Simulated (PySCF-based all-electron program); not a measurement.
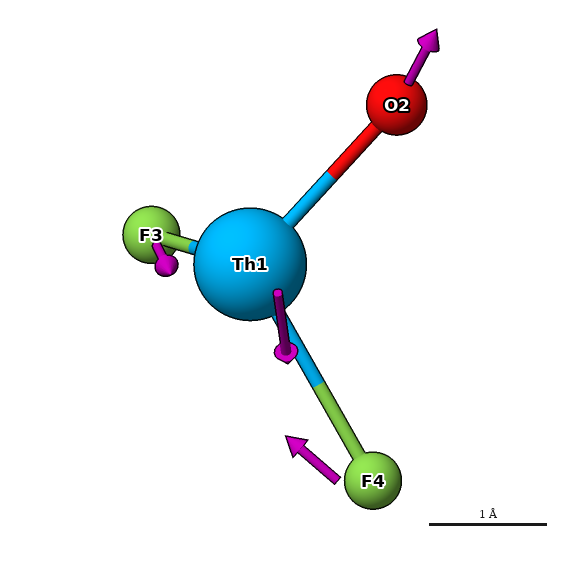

Arrows show the forces on the atoms, 4 Å of arrow for 1 eV/Å; forces under a tenth of the largest aren't drawn. Charge 0, singlet. Level of theory: PBE, all-electron, scalar-relativistic (Koelling-Harmon), large uncontracted Gaussian sets (PySCF-based all-electron program).

Question: On which atom is the force largest, and how large is it?

Answer: On Th1: 0.25 eV/Å.

List the force components in the frame of the picture (x right, y up, z towards the viewer), in eV/Å.

| atom | Fx | Fy | Fz |
| --- | --- | --- | --- |
| Th1 | 0.02 | −0.16 | −0.20 |
| O2 | 0.06 | 0.12 | 0.07 |
| F3 | 0.03 | −0.06 | 0.13 |
| F4 | −0.11 | 0.10 | −0.01 |
